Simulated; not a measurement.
A series of calculations on CH₂BrClF

## 1. Relaxation

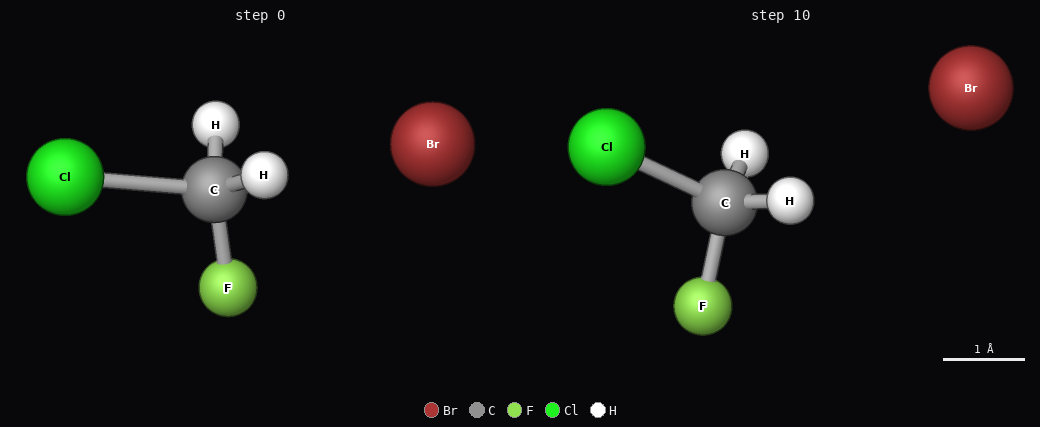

The structure of CH$_{2}$BrClF (charge −1) (started from a transition state, displaced along its imaginary mode) before (left) and after (right) a relaxation, at one scale.

The picture is a ball-and-stick view, seen at a tilt.

Level of theory: RKS PBE0-D4/def2-TZVPD.

The input:
```yaml
crystal:
  periodic: [false, false, false]
  atoms:
    - {symbol: Br, position_ang: [-0.983519, -2.369552, 0.094226]}
    - {symbol: C, position_ang: [0.112990, 0.271568, -0.038218]}
    - {symbol: F, position_ang: [0.079628, 0.160026, -1.359303]}
    - {symbol: Cl, position_ang: [0.847466, 2.053892, 0.445120]}
    - {symbol: H, position_ang: [0.853278, -0.423534, 0.437691]}
    - {symbol: H, position_ang: [-0.909743, 0.307600, 0.420484]}
basis:
  gaussian: {orbitals: def2-TZVPD}
total_charge: -1
hamiltonian: {xc: pbe0, dispersion: d4}
relax: {f_tol: 0.005, max_steps: 200}
```

Run as
```bash
dft run in.yaml --threads 4 --pin off --events-out ev --progress --plain --max-ram 9574MiB
```

Q: Summarise the run.

A: The largest move after the best rigid fit is that of Br1, 0.75 Å. By element the largest moves are Br 0.75 Å, F 0.62 Å, Cl 0.46 Å, H 0.39 Å, C 0.20 Å. Among the contacts that change: Br1–C2 2.863 → 3.412 Å, C2–Cl4 1.987 → 1.791 Å, C2–F3 1.326 → 1.363 Å, C2–H5 1.121 → 1.087 Å. Bond angles that change, for instance: H5–C2–H6 116.6° → 110.1°, Cl4–C2–H5 102.0° → 108.5°, F3–C2–H5 112.8° → 110.6°. After 10 geometry steps the energy has fallen by 0.359 eV. Largest force component: 1.3 eV/Å at the start, 0.0022 eV/Å at the end.

Limits of the set-up: the start holds two separate molecules, 2.7 Å apart at their closest, whose relative position is a soft coordinate.

## 2. Relaxation

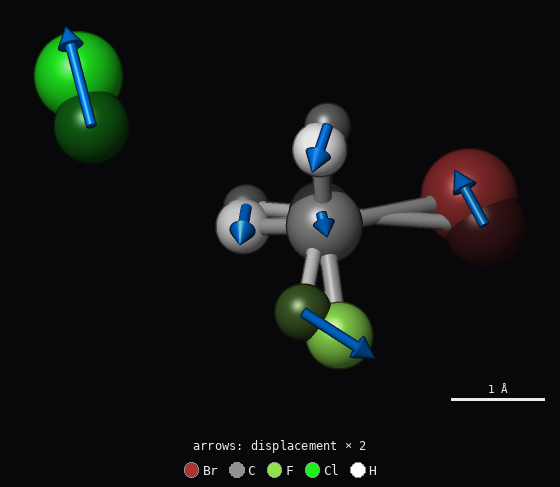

A relaxation of CH₂BrClF (charge −1) (started from a transition state, displaced along its imaginary mode). The starting structure is drawn faded, the final one solid; blue arrows show the displacements, 2 times their true length. The two geometries are superimposed by the best rigid fit.

Style: ball-and-stick. Shown at a tilt.

Level of theory: RKS PBE0-D4/def2-TZVPD.

Input file:
```yaml
crystal:
  periodic: [false, false, false]
  atoms:
    - {symbol: Br, position_ang: [-0.893878, -2.154052, 0.058094]}
    - {symbol: C, position_ang: [-0.115112, -0.280001, -0.099385]}
    - {symbol: F, position_ang: [0.047436, 0.081914, -1.378360]}
    - {symbol: Cl, position_ang: [0.929332, 2.254487, 0.572629]}
    - {symbol: H, position_ang: [0.890778, -0.313875, 0.432034]}
    - {symbol: H, position_ang: [-0.858457, 0.411527, 0.414988]}
basis:
  gaussian: {orbitals: def2-TZVPD}
total_charge: -1
hamiltonian: {xc: pbe0, dispersion: d4}
relax: {f_tol: 0.005, max_steps: 200}
```

Command:
```bash
dft run in.yaml --threads 4 --pin off --events-out ev --progress --plain --max-ram 9574MiB
```

### What happened in the run?

Over 7 geometry steps the energy falls by 22.1 kJ/mol. Largest force component: 1.5 eV/Å at the start, 0.0036 eV/Å at the end. The largest move after the best rigid fit is that of Cl4, 0.61 Å. Largest moves by element: Cl 0.61 Å, F 0.47 Å, Br 0.35 Å, H 0.30 Å, C 0.15 Å. Some distances before and after: Br1–C2 2.036 → 1.973 Å, C2–H5 1.138 → 1.085 Å, C2–F3 1.339 → 1.356 Å. Among the angles between lasting bonds that change: Br1–C2–F3 111.7° → 108.4°.

Limits of the set-up: the start holds two separate molecules, 2.6 Å apart at their closest, whose relative position is a soft coordinate.

## 3. Reaction

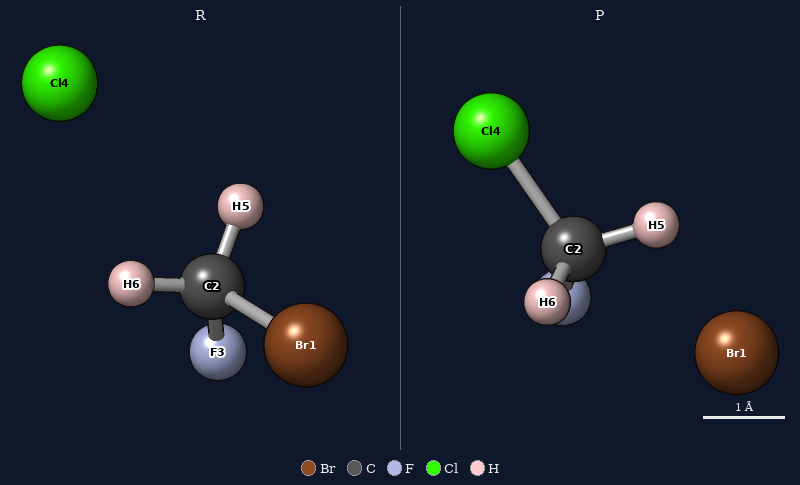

Reactant (R) and product (P) of one elementary step of CH$_{2}$BrClF (charge −1). Style: ball-and-stick. Shown from a free direction.

Stationary points at PBE0-D4/def2-TZVPD, single-point energies with CCSD(T)/CBS (def2-TZVPPD where no basis is named). The energies are electronic, without zero-point or thermal terms, and both ends are the relaxed geometries reached downhill from the saddle, with any fragments still in contact. CCSD(T)/CBS stands for a frozen-core estimate: MP2 correlation extrapolated from def2-TZVPPD and def2-QZVPPD, CCSD(T) minus MP2 from the smaller set.

R:
```xyz
6

Br   -0.8428   -2.0237    0.3641
C    -0.1193   -0.2937   -0.2508
F    -0.1055   -0.2923   -1.6068
Cl    0.9507    2.3207    1.2016
H     0.8831   -0.1975    0.1541
H    -0.7660    0.4864    0.1380
```

P:
```xyz
6

Br   -1.0910   -2.6115    0.8255
C     0.1648    0.3929   -0.1948
F     0.3035    0.6961   -1.5161
Cl    0.7339    1.7879    0.7744
H     0.7671   -0.4739    0.0635
H    -0.8783    0.2085    0.0475
```

### Predict the saddle point between them and the barrier.

Counted by bonded pieces, R holds CH₂BrF + Cl and P holds Br + CH₂ClF. From R over the saddle to P, a bond forms: C2–Cl4 (3.18 → 2.40 → 1.79 Å). A bond breaks: Br1–C2 (1.97 → 2.45 → 3.41 Å). The saddle has one imaginary mode, 366i cm⁻¹. The end R keeps a soft imaginary mode of 62i cm⁻¹, so it isn't quite a minimum. The end P keeps a soft imaginary mode of 50i cm⁻¹, so it isn't quite a minimum. With CCSD(T)/CBS the barrier is 11.4 kcal/mol from R and 19.2 kcal/mol from P, and P lies 7.8 kcal/mol below R.

Saddle geometry:

```xyz
6

Br   -0.9387   -2.2618    0.0762
C    -0.0011   -0.0042   -0.0688
F     0.0635    0.1210   -1.3688
Cl    0.8884    2.1542    0.5089
H     0.8720   -0.3687    0.4349
H    -0.8841    0.3596    0.4177
```

The saddle point in the same view, with dashed sticks for the bonds that form or break:

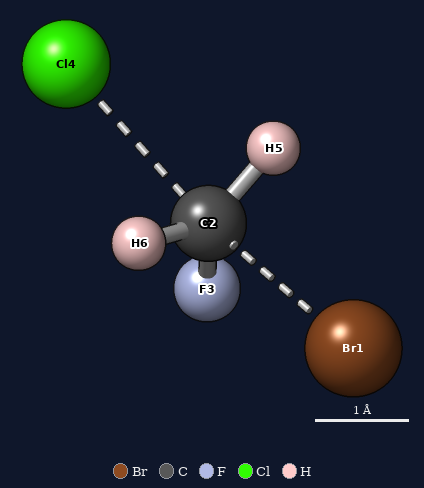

Wall-clock times with 6 atoms in the input, where recorded: PBE0-D4/def2-TZVPD (2 runs), 21 to 24 s each; PBE0-D4/def2-TZVPD vibrational analysis (3 runs), 39 to 66 s each. They ran on 4 threads of virtual AMD Turin. The times give a sense of scale, and aren't a controlled comparison. The hosts were shared, and the program was a development build.
